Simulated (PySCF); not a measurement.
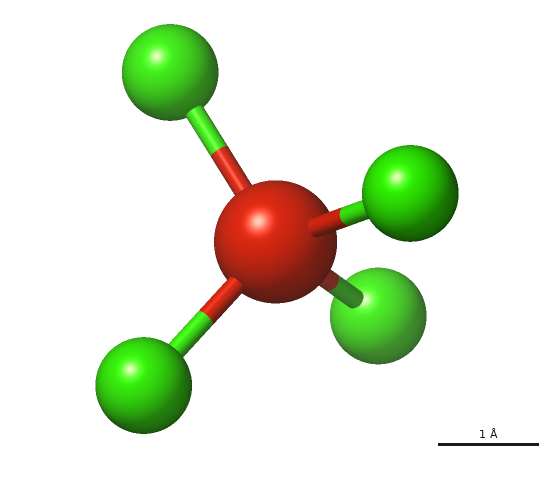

Rendered structure (ball-and-stick style). Every bond is drawn as one stick, whatever its order. Colours: vanadium red, chlorine green.

Charge +1, singlet. Computed geometry: PBE/def2-SVP optimisation.

Description:

It has 5 atoms: 1 vanadium and 4 chlorine (VCl4(+)). The point group is Td. Coordination: 1 V tetrahedral.

The search tried a few shapes and spins; others may lie lower.

Time and hardware: the calculation behind this (5 atoms in its input) needed 59 s of wall time on 4 threads (processor not recorded).
